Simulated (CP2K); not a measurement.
**GFN2-xTB run of SiH2O2 (SMILES O[Si]O)**

Aim: the vertical ionisation energy of SiH2O2 at GFN2-xTB, from 2 runs. 

Program for the calculation: CP2K 2026.2.

1 further run of the same task is left out (set aside as unsound or not needed).

## (1) The system as given

SiH2O2: 5 atoms, total charge 0, spin state singlet. SMILES: `O[Si]O`. The shape is that of a PBE0-D4/def2-TZVP optimisation. This is one conformer, not always the lowest.

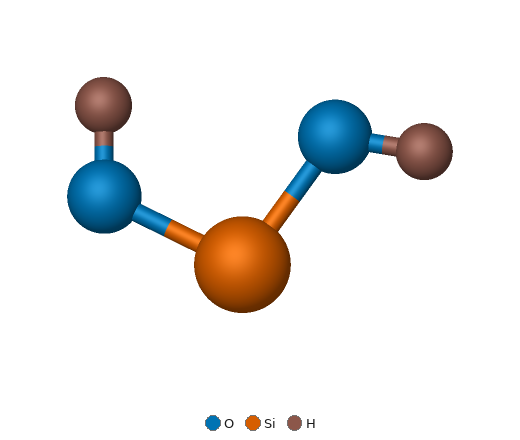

Viewed from a chosen angle; oxygen blue, silicon orange, hydrogen brown.

## (2) A single-point energy at GFN2-xTB

molecule.xyz

```xyz
5

O     -1.443200    -0.105600    -0.275000
Si    -0.212000    -0.791300     0.567700
O      1.036000     0.187500     0.068600
H     -1.231900     0.648900    -0.836100
H      1.901100    -0.013100     0.433400
```

molecule.inp

```
&global
 project molecule
 run_type ENERGY
 print_level MEDIUM
&end global

&force_eval
 method QUICKSTEP
 &dft
  &qs
   method XTB
   eps_default 1.0E-10
   &xtb
    gfn_type TBLITE
    &tblite
     method GFN2
    &end tblite
    check_atomic_charges F
   &end xtb
  &end qs
  &poisson
   periodic NONE
   poisson_solver ANALYTIC
  &end poisson
  &scf
   scf_guess ATOMIC
   eps_scf 1.0E-06
   max_scf 150
   added_mos 8
   &diagonalization
    algorithm STANDARD
   &end diagonalization
   &mixing
    method DIRECT_P_MIXING
    alpha 0.4
   &end mixing
   &smear ON
    method FERMI_DIRAC
    electronic_temperature [K] 300
   &end smear
  &end scf
  &print
   &moments
    periodic F
    reference COM
    max_moment 1
   &end moments
   &mo ON
    energies T
    occupation_numbers T
    ndigits 6
    &each
     qs_scf 0
    &end each
    add_last NUMERIC
   &end mo
   &hirshfeld OFF
   &end hirshfeld
  &end print
 &end dft
 &subsys
  &cell
   abc 13.3 11.4 11.4
   periodic NONE
  &end cell
  &topology
   coord_file_name molecule.xyz
   coord_file_format XYZ
   &center_coordinates
   &end center_coordinates
  &end topology
 &end subsys
&end force_eval
```

Command:

```bash
OMP_NUM_THREADS=1 cp2k.psmp molecule.inp > molecule.out
```

What it wrote:

```text
CP2K| version string:                                       CP2K version 2026.2
[...]
 GLOBAL| Method name                                                        CP2K
[...]
 GLOBAL| Run type                                                         ENERGY
[...]
                             - Atoms:                                          5
[...]
                             - Spherical basis functions:                     19
[...]
 Number of electrons:                                                         18
[...]
  *** SCF run converged in    17 steps ***
[...]
  Fermi energy:                                                -0.24232261853320
[...]
 TB_DIPOLE| Moment [Debye]          1.20194265      -0.99339718       1.08385443
 TB_DIPOLE| Derivative [a.u.]       0.00000000       0.00000000       0.00000000
[...]
 ENERGY| Total FORCE_EVAL ( QS ) energy [hartree]            -10.927802717135739
[...]
```

Wall time 0.3 s (1 thread of Arm Neoverse V1, shared host).

## (3) The doublet cation

molecule.xyz is that of step 2.

job.inp

```
&global
    project_name job
    run_type ENERGY
    print_level MEDIUM
&end global

&force_eval
    method QS
    &dft
        charge 1
        multiplicity 2
        spin_polarized T
        &qs
            method XTB
            eps_default 1.0E-10
            &xtb
                gfn_type TBLITE
                &tblite
                    method GFN2
                &end tblite
                check_atomic_charges F
            &end xtb
        &end qs
        &poisson
            periodic NONE
            poisson_solver ANALYTIC
        &end poisson
        &scf
            scf_guess ATOMIC
            eps_scf 1.0E-06
            max_scf 150
            added_mos 8
            &diagonalization
                algorithm STANDARD
            &end diagonalization
            &mixing
                method DIRECT_P_MIXING
                alpha 0.4
            &end mixing
            &smear ON
                method FERMI_DIRAC
                electronic_temperature [K] 300
                fixed_magnetic_moment 1.0
            &end smear
        &end scf
        &print
            &moments
                periodic F
                reference COM
                max_moment 1
            &end moments
            &mo ON
                energies T
                occupation_numbers T
                ndigits 6
                &each
                    qs_scf 0
                &end each
                add_last NUMERIC
            &end mo
            &hirshfeld OFF
            &end hirshfeld
        &end print
    &end dft
    &subsys
        &cell
            abc 13.3 11.4 11.4
            periodic NONE
        &end cell
        &topology
            coord_file_name molecule.xyz
            coord_file_format XYZ
            &center_coordinates
            &end center_coordinates
        &end topology
    &end subsys
&end force_eval
```

Command:

```bash
OMP_NUM_THREADS=1 cp2k.psmp -i job.inp > job.out 2>&1
```

What it wrote:

```text
CP2K| version string:                                       CP2K version 2026.2
[...]
 GLOBAL| Method name                                                        CP2K
[...]
 GLOBAL| Run type                                                         ENERGY
[...]
                             - Atoms:                                          5
[...]
                             - Spherical basis functions:                     19
[...]
 Number of electrons:                                                          9
[...]
  *** SCF run converged in    21 steps ***
[...]
  Fermi energy:                                                -0.61724189164821
[...]
 TB_DIPOLE| Moment [Debye]          1.74342714      -0.05320401       0.45022056
 TB_DIPOLE| Derivative [a.u.]       0.00000000       0.00000000       0.00000000
[...]
 ENERGY| Total FORCE_EVAL ( QS ) energy [hartree]            -10.435419899918564
[...]
```

Wall time 0.32 s (1 thread of Arm Neoverse V1, shared host).

## (4) Summary of results

Level: GFN2-xTB.

```
                                                 quantity         value
                             singlet SiH2O2: total energy  -10.92780 Eh
singlet SiH2O2: dipole moment (from atomic charges alone)        1.90 D
                              singlet SiH2O2: HOMO energy      -9.39 eV
                              singlet SiH2O2: LUMO energy      -5.70 eV
                            singlet SiH2O2: HOMO–LUMO gap       3.69 eV
                        singlet SiH2O2: dispersion energy  -4.51 kJ/mol
                             doublet cation: total energy  -10.43542 Eh
       doublet cation: HOMO energy (highest over α and β)     -17.91 eV
        doublet cation: LUMO energy (lowest over α and β)     -17.42 eV
                        doublet cation: dispersion energy  -3.69 kJ/mol
       vertical ionisation energy (to the doublet cation)     13.398 eV
```

In words: Removing an electron at fixed nuclei costs 13.40 eV (309 kcal/mol). No empirical shift is applied, and without it xTB methods put this difference several eV too high. The dipole (singlet SiH2O2) comes from point charges on the atoms alone, without atomic dipoles, so it is partial.
